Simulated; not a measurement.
**CHClNSi (SMILES N#C[SiH]Cl): U-revPBE/def2-SVPD**

What is the vertical doublet–quartet gap of CHClNSi at U-revPBE/def2-SVPD? 

The results are computed with an electronic-structure code.

68 further runs of the same task are left out: 68 set aside as unsound or not needed. Runs told in other sessions of the task aren't counted.

## (1) The structure to begin with

CHClNSi has 5 atoms, charge 0, and is taken as a doublet. SMILES: `N#C[SiH]Cl`. The coordinates come from a PBE0-D4/def2-TZVP relaxation.

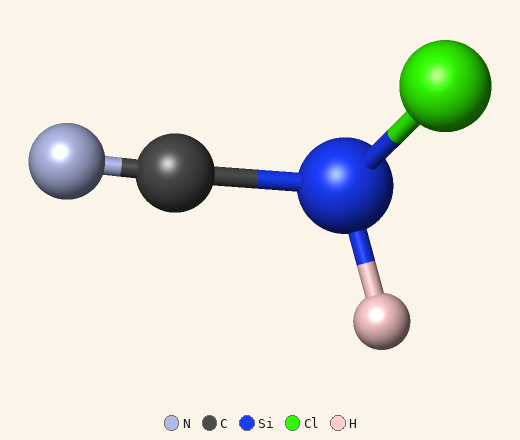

Viewed from a chosen angle; nitrogen light blue, carbon dark grey, silicon blue, chlorine green, hydrogen pink.

## (2) A single-point energy at U-revPBE/def2-SVPD

File in.yaml:

```yaml
crystal:
  periodic: [false, false, false]
  atoms:
    - {symbol: "N", position_ang: [-1.370200, 0.130500, -1.827500]}
    - {symbol: C, position_ang: [-0.756100, 0.007500, -0.858000]}
    - {symbol: Si, position_ang: [0.105400, -0.310100, 0.730000]}
    - {symbol: Cl, position_ang: [2.040100, -0.810700, 0.347000]}
    - {symbol: H, position_ang: [0.030700, 0.909000, 1.567100]}
basis:
  gaussian: {orbitals: def2-SVPD}
magnetization: {spin_polarized: true, initial_magnetization: 1}
hamiltonian: {xc: {name: revPBE}}
accuracy: high
output: {orbitals: {seedname: orbitals}}
```

Started as:

```sh
$ dft run in.yaml --threads 1 --pin off --max-ram 2610MiB --events-out events.jsonl --progress --plain --runs-dir runs
```

Output:

```text
Warning: RAYON_NUM_THREADS=1 ignored (pool sized by the plan → 1); use --threads N
Functional definition: revPBE
  name "revPBE"
  parameter kappa = 1.245
  parameter beta = 0.06672455060314922
  exchange = pbe_x(kappa = kappa, mu = beta*pi^2/3)
  correlation = pbe_c(beta = beta)
1886 factors; integrals over basis functions are off by at most 3.8e-9 eV
mean field evaluation 1: about -22923.6789 eV, gradient 3.4e1 eV
mean field evaluation 2: about -22811.0824 eV, gradient 1.2e2 eV
mean field evaluation 4: about -22928.3360 eV, gradient 2.2e1 eV
mean field evaluation 8: about -22930.3481 eV, gradient 3.5e-1 eV
mean field evaluation 16: about -22930.3489 eV, gradient 2.0e-4 eV
mean field -22930.34892886 eV, -842.6747803870 hartree, gradient 6.9e-8 eV, S^2 0.752637; 0 other end points of the search recorded, 0 dependent functions left out
reference -22930.34893370 eV, -842.6747805647 hartree; 23, 22 occupied and 76, 77 virtual orbitals, 1886 factors
Total energy: -22930.34893370 eV, -842.6747805647 hartree
```

Wall time 8.4 s (1 thread of Arm Neoverse V2, shared host); peak memory 0.29 GiB.

## (3) The quartet at the same level

File job.yaml:

```yaml
crystal:
  periodic: [false, false, false]
  atoms:
    - symbol: N
      position_ang: [-1.370200, 0.130500, -1.827500]
    - symbol: C
      position_ang: [-0.756100, 0.007500, -0.858000]
    - symbol: Si
      position_ang: [0.105400, -0.310100, 0.730000]
    - symbol: Cl
      position_ang: [2.040100, -0.810700, 0.347000]
    - symbol: H
      position_ang: [0.030700, 0.909000, 1.567100]
basis:
  gaussian:
    orbitals: def2-SVPD
magnetization:
  spin_polarized: true
  initial_magnetization: 3
hamiltonian:
  xc: {name: revPBE}
accuracy: high
output: {orbitals: {seedname: orbitals}}
```

Started as:

```sh
$ dft run job.yaml --threads 1 --pin off --max-ram 2610MiB --events-out events.jsonl --progress --plain --runs-dir runs
```

Output:

```text
Warning: RAYON_NUM_THREADS=1 ignored (pool sized by the plan → 1); use --threads N
[... 6 set-up lines as earlier in the session ...]
1886 factors; integrals over basis functions are off by at most 3.8e-9 eV
mean field evaluation 1: about -22904.9075 eV, gradient 5.3e1 eV
mean field evaluation 2: about -22569.6443 eV, gradient 1.6e2 eV
mean field evaluation 4: about -22923.6042 eV, gradient 1.1e1 eV
mean field evaluation 8: about -22924.5181 eV, gradient 2.0e0 eV
mean field evaluation 16: about -22924.5505 eV, gradient 4.7e-2 eV
mean field evaluation 32: about -22924.5506 eV, gradient 5.3e-6 eV
mean field evaluation 64: about -22924.4887 eV, gradient 2.8e0 eV
mean field evaluation 96: about -22924.5003 eV, gradient 2.7e-1 eV
mean field -22924.55056737 eV, -842.4616945323 hartree, gradient 7.6e-8 eV, S^2 3.755892; 10 other end points of the search recorded, 0 dependent functions left out
reference -22924.55057208 eV, -842.4616947055 hartree; 24, 21 occupied and 75, 78 virtual orbitals, 1886 factors
Total energy: -22924.55057208 eV, -842.4616947055 hartree
```

It took 23 s on 1 thread of Arm Neoverse V2, shared host; peak memory 0.33 GiB.

## (4) Outcome

Level: U-revPBE/def2-SVPD.

| quantity | value |
| --- | --- |
| doublet: total energy | -842.67478 Eh |
| doublet: HOMO energy (highest over α and β) | -6.17 eV |
| doublet: LUMO energy (lowest over α and β) | -4.49 eV |
| doublet: ⟨S²⟩ | 0.753 |
| quartet: total energy | -842.46169 Eh |
| quartet: HOMO energy (highest over α and β) | -3.27 eV |
| quartet: ⟨S²⟩ | 3.756 |
| vertical energy of the quartet above the doublet | 5.798 eV |

At this shape the quartet lies 5.80 eV (134 kcal/mol) above the doublet.
